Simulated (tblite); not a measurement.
## Single-point calculation, with input and output: In₂SbAs

System: In₂SbAs (8 atoms in the cell).
Method: GFN2-xTB tight binding on a periodic cluster of cells at the zone centre (tblite 0.8.0).

The structure was built on a prototype by a generator; it need not be a known phase. The run did not end well. The geometry comes from this level: r2SCAN (a point of a series of volumes). It belongs to a series of runs on one base structure; here: volume +12%.

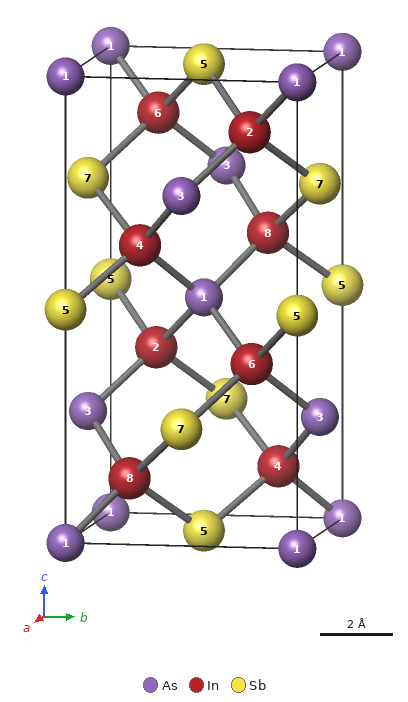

Fig. 1: The structure (ball-and-stick view of the cell 2 times as large as that of the calculation, set on its symmetry axes, seen slightly off an axis; atoms are numbered from 1 in the order of the input). An atom can appear more than once, as a periodic image. Near neighbours in the periodic cell (some may lie outside the picture): As has 4 In at 2.76 Å; In has 2 As at 2.76 Å and 2 Sb at 2.94 Å; Sb has 4 In at 2.94 Å.

Outcome

| quantity | value |
| --- | --- |
| outcome | not converged |
| space group (tolerance 0.01 Å) | I-42d (122) |
| hardware | 1 thread of Arm Neoverse V2, 24 GiB of memory available, shared host |
| wall time | 19 s |
| peak memory | 0.14 GiB |

The run did not converge. Its last values are not results.

The input
```python
import json
from ase import Atoms
from ase.build import make_supercell
from ase.units import Bohr, GPa, Hartree
from tblite.interface import Calculator

atoms = Atoms(['As', 'In', 'As', 'In', 'Sb', 'In', 'Sb', 'In'],
              cell=[[-3.29104838, 3.29104838, 6.55835944], [3.29104838, -3.29104838, 6.55835944], [3.29104838, 3.29104838, -6.55835944]],
              scaled_positions=[[0.0, 0.0, 0.0], [0.625, 0.647602992, 0.522602992], [0.25, 0.75, 0.5], [0.897602992, 0.375, 0.022602992], [0.5, 0.5, 0.0], [0.125, 0.102397008, 0.477397008], [0.75, 0.25, 0.5], [0.352397008, 0.875, -0.022602992]],
              pbc=True)
cluster = make_supercell(atoms, [[0, 2, 2], [2, 0, 2], [1, 1, 0]])
calc = Calculator('GFN2-xTB', cluster.numbers, cluster.positions / Bohr, lattice=cluster.cell[:] / Bohr, periodic=cluster.pbc)
calc.set('temperature', 0.02 / Hartree)
calc.set('max-iter', 150)
res = calc.singlepoint()
levels = res.get('orbital-energies') * Hartree
nv = round(res.get('orbital-occupations').sum() / 2)
cells = len(cluster) // len(atoms)
out = {'energy_per_cell': res.get('energy') * Hartree / cells, 'homo': levels[nv - 1], 'lumo': levels[nv],
       'stress': (-res.get('virial') * Hartree / cluster.get_volume() / GPa).tolist(), 'charges': res.get('charges')[:len(atoms)].tolist(), 'electrons': 2 * nv / cells}
json.dump(out, open('results.json', 'w'))
for key, value in out.items():
    print(key, value)
```

Command:
```bash
python run.py
```

The program's output
```
------------------------------------------------------------
  cycle        total energy    energy error   density error
------------------------------------------------------------
      1     -108.6932367794  -1.0886719E+02   2.6351050E-01
      2     -86.10379872553   2.2589438E+01   8.2026783E-01
      3     -112.3194554746  -2.6215657E+01   2.1278505E-01
      4     -113.6928293480  -1.3733739E+00   1.4640197E-01
      5     -113.9782327440  -2.8540340E-01   1.7478866E-01
      6     -114.0215348882  -4.3302144E-02   1.6986922E-01
      7     -114.0970261873  -7.5491299E-02   1.0580451E-01
      8     -114.2686807665  -1.7165458E-01   4.7080785E-02
      9     -114.2757688348  -7.0880683E-03   4.1803978E-02
     10     -114.2954569101  -1.9688075E-02   2.0705931E-02
     11     -114.2946657968   7.9111329E-04   1.2710269E-02
     12     -114.2964335300  -1.7677332E-03   8.9721995E-03
     13     -114.2970864835  -6.5295360E-04   7.1592143E-03
     14     -114.2976446585  -5.5817498E-04   5.1938240E-03
     15     -114.2977415678  -9.6909321E-05   4.7043026E-03
     16     -114.2977834962  -4.1928307E-05   4.7408235E-03
     17     -114.2975838707   1.9962546E-04   4.8900954E-03
     18     -114.2975914149  -7.5442092E-06   4.9578733E-03
     19     -114.2976743024  -8.2887476E-05   5.5917276E-03
     20     -114.2976810332  -6.7308236E-06   5.6439389E-03
     21     -114.2976841045  -3.0712734E-06   5.4233979E-03
     22     -114.2976492502   3.4854320E-05   4.9349402E-03
     23     -114.2975407118   1.0853840E-04   3.8859222E-03
     24     -114.2974380979   1.0261386E-04   4.2478436E-03
     25     -114.2975524429  -1.1434498E-04   4.0838355E-03
     26     -114.2976748130  -1.2237009E-04   3.0766163E-03
     27     -114.2976682026   6.6103134E-06   3.2288375E-03
     28     -114.2976593306   8.8720558E-06   4.0417717E-03
     29     -114.2976880942  -2.8763644E-05   4.3770716E-03
     30     -114.2977093148  -2.1220520E-05   3.7392004E-03
     31     -114.2977148339  -5.5191207E-06   3.3790311E-03
     32     -114.2977148566  -2.2697989E-08   3.3871032E-03
     33     -114.2977314237  -1.6567097E-05   3.0246613E-03
     34     -114.2977327663  -1.3426326E-06   2.7490117E-03
     35     -114.2977250999   7.6663843E-06   2.8678763E-03
     36     -114.2977212811   3.8188125E-06   2.9570803E-03
     37     -114.2977425448  -2.1263652E-05   2.8569671E-03
     38     -114.2977636463  -2.1101559E-05   3.2388053E-03
     39     -114.2977591285   4.5177761E-06   3.1265316E-03
     40     -114.2977520252   7.1033067E-06   2.9913750E-03
     41     -114.2977541929  -2.1676472E-06   3.0328819E-03
     42     -114.2977512318   2.9611275E-06   2.9872473E-03
     43     -114.2977431063   8.1254636E-06   2.9107416E-03
     44     -114.2977433891  -2.8284110E-07   2.9133180E-03
     45     -114.2977418508   1.5382839E-06   2.9197865E-03
     46     -114.2977485609  -6.7100161E-06   2.9710891E-03
     47     -114.2977583609  -9.8000138E-06   3.1294779E-03
     48     -114.2977864584  -2.8097508E-05   3.9001713E-03
     49     -114.2977632346   2.3223817E-05   3.1570962E-03
     50     -114.2977631578   7.6774242E-08   3.0788506E-03
     51     -114.2977668760  -3.7182326E-06   3.1751944E-03
     52     -114.2977632505   3.6254983E-06   3.1056613E-03
     53     -114.2977611818   2.0687129E-06   3.0677139E-03
     54     -114.2977672026  -6.0208190E-06   3.1660375E-03
     55     -114.2977625939   4.6087249E-06   3.0553094E-03
     56     -114.2977470762   1.5517742E-05   2.8007988E-03
     57     -114.2977211579   2.5918299E-05   2.9014772E-03
     58     -114.2976965507   2.4607145E-05   3.4680627E-03
     59     -114.2977195738  -2.3023062E-05   2.9588653E-03
     60     -114.2977560501  -3.6476313E-05   3.0799148E-03
     61     -114.2977839216  -2.7871519E-05   3.8176260E-03
     62     -114.2977833043   6.1727786E-07   3.7974508E-03
     63     -114.2977890427  -5.7383129E-06   3.9740689E-03
     64     -114.2978087277  -1.9685063E-05   4.6125539E-03
     65     -114.2977900938   1.8633964E-05   4.0062007E-03
     66     -114.2977711221   1.8971655E-05   3.4449298E-03
     67     -114.2977630798   8.0422764E-06   3.2495335E-03
     68     -114.2977598523   3.2274740E-06   3.1816655E-03
     69     -114.2977605236  -6.7122701E-07   3.1931511E-03
     70     -114.2977542941   6.2295231E-06   3.0759693E-03
     71     -114.2977431090   1.1185096E-05   2.9410667E-03
     72     -114.2977400624   3.0465765E-06   2.9235525E-03
     73     -114.2977448661  -4.8037005E-06   2.9540726E-03
     74     -114.2977531410  -8.2749695E-06   3.0511698E-03
     75     -114.2977538282  -6.8714269E-07   3.0622497E-03
     76     -114.2977653814  -1.1553256E-05   3.2924998E-03
     77     -114.2977607551   4.6263127E-06   3.1914337E-03
     78     -114.2977520560   8.6991660E-06   3.0380467E-03
     79     -114.2977454826   6.5733511E-06   2.9603608E-03
     80     -114.2977422213   3.2613124E-06   2.9353979E-03
     81     -114.2977416171   6.0423505E-07   2.9313167E-03
     82     -114.2977386906   2.9264562E-06   2.9227460E-03
     83     -114.2977252378   1.3452796E-05   2.9742430E-03
     84     -114.2977407604  -1.5522566E-05   2.9334547E-03
     85     -114.2977497484  -8.9880371E-06   3.0164196E-03
     86     -114.2977452600   4.4884617E-06   2.9654735E-03
     87     -114.2977347536   1.0506325E-05   2.9202228E-03
     88     -114.2977300428   4.7108476E-06   2.9334028E-03
     89     -114.2977244494   5.5933723E-06   2.9754067E-03
     90     -114.2977230060   1.4434459E-06   2.9918057E-03
     91     -114.2977223106   6.9535875E-07   2.9975680E-03
     92     -114.2977179296   4.3809764E-06   3.0593990E-03
     93     -114.2977233926  -5.4629899E-06   2.9837636E-03
     94     -114.2977347857  -1.1393107E-05   2.9116919E-03
     95     -114.2977514637  -1.6677940E-05   3.0276434E-03
     96     -114.2977547029  -3.2392490E-06   3.0776244E-03
     97     -114.2977511933   3.5096525E-06   3.0241389E-03
     98     -114.2977540824  -2.8890934E-06   3.0666489E-03
     99     -114.2977627317  -8.6493401E-06   3.2326769E-03
    100     -114.2977633601  -6.2840358E-07   3.2465384E-03
    101     -114.2977576199   5.7402317E-06   3.1278898E-03
    102     -114.2977498612   7.7586955E-06   3.0030047E-03
    103     -114.2977315505   1.8310683E-05   2.9162349E-03
    104     -114.2977168529   1.4697632E-05   3.0745493E-03
    105     -114.2977137525   3.1003321E-06   3.1309603E-03
    106     -114.2977202134  -6.4608738E-06   3.0231976E-03
    107     -114.2977231805  -2.9670719E-06   2.9868552E-03
    108     -114.2977263500  -3.1695707E-06   2.9519122E-03
    109     -114.2977204158   5.9342056E-06   3.0206360E-03
    110     -114.2977325683  -1.2152416E-05   2.9154803E-03
    111     -114.2977616523  -2.9084080E-05   3.2135317E-03
    112     -114.2977786750  -1.7022684E-05   3.6466002E-03
    113     -114.2977841871  -5.5121220E-06   3.8097114E-03
    114     -114.2977838652   3.2190428E-07   3.8000040E-03
    115     -114.2977823186   1.5466720E-06   3.7534454E-03
    116     -114.2977723049   1.0013701E-05   3.4719963E-03
    117     -114.2977768803  -4.5754048E-06   3.5973529E-03
    118     -114.2977768854  -5.1364140E-09   3.5974996E-03
    119     -114.2977630763   1.3809115E-05   3.2454795E-03
    120     -114.2977573541   5.7221940E-06   3.1280938E-03
    121     -114.2977475466   9.8074574E-06   2.9810721E-03
    122     -114.2977440096   3.5370687E-06   2.9480686E-03
    123     -114.2977425382   1.4714001E-06   2.9372856E-03
    124     -114.2977427673  -2.2909452E-07   2.9387381E-03
    125     -114.2977397128   3.0544158E-06   2.9227153E-03
    126     -114.2977379059   1.8069149E-06   2.9174289E-03
    127     -114.2977336279   4.2780624E-06   2.9166338E-03
    128     -114.2977323899   1.2379451E-06   2.9197276E-03
    129     -114.2977319937   3.9620387E-07   2.9210427E-03
    130     -114.2977334609  -1.4671316E-06   2.9168021E-03
    131     -114.2977333431   1.1772180E-07   2.9168700E-03
    132     -114.2977348389  -1.4957306E-06   2.9145650E-03
    133     -114.2977565163  -2.1677473E-05   3.1135550E-03
    134     -114.2977588834  -2.3670860E-06   3.1581810E-03
    135     -114.2977596988  -8.1541513E-07   3.1741836E-03
    136     -114.2977559909   3.7079123E-06   3.1035323E-03
    137     -114.2977621616  -6.1706727E-06   3.2251340E-03
    138     -114.2977645321  -2.3705350E-06   3.2781267E-03
    139     -114.2977618380   2.6940866E-06   3.2179827E-03
    140     -114.2977572375   4.6005266E-06   3.1252576E-03
    141     -114.2977494607   7.7768504E-06   3.0024354E-03
    142     -114.2977416117   7.8489241E-06   2.9295197E-03
    143     -114.2977316513   9.9604147E-06   2.9203278E-03
    144     -114.2977346199  -2.9685653E-06   2.9129804E-03
    145     -114.2977380122  -3.3922861E-06   2.9153061E-03
    146     -114.2977385128  -5.0061573E-07   2.9165820E-03
    147     -114.2977380321   4.8066026E-07   2.9153615E-03
    148     -114.2977382570  -2.2483754E-07   2.9158925E-03
    149     -114.2977353006   2.9563396E-06   2.9126810E-03
    150     -114.2977351392   1.6144796E-07   2.9127267E-03
------------------------------------------------------------

 total:                                  18.359 sec
tblite.exceptions.TBLiteRuntimeError: SCF not converged in 150 cycles
```
